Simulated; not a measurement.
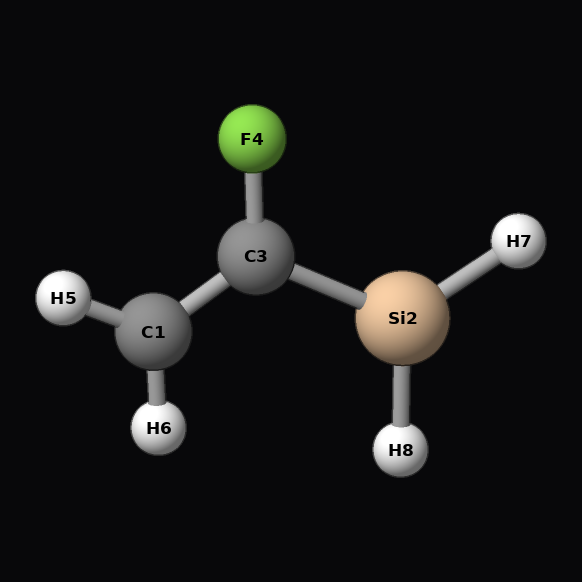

The questions are on Mulliken charges. State: charge +1, singlet. The geometry was computed by an optimisation with PBE0-D4/def2-TZVP. No frequency run is at hand to confirm it as a minimum. Properties computed with RKS PBE0-D4/def2-TZVP.

### Which atom carries the highest charge (most positive or least negative)?

Si2 (0.46 e).

### And the lowest?

C1 (−0.15 e).

List the Mulliken charges.

```tsv
atom	value (e)
C1	−0.15
Si2	0.46
C3	0.10
F4	−0.11
H5	0.22
H6	0.20
H7	0.14
H8	0.13
```

Mulliken values depend strongly on the basis set and can even reverse the polarity of a bond.

Cost: the PBE0-D4/def2-TZVP run behind this (8 atoms in its input) took 21 s of wall time on 2 threads of Arm Neoverse V1. The host was shared, so the time is rough. The program was a development build.
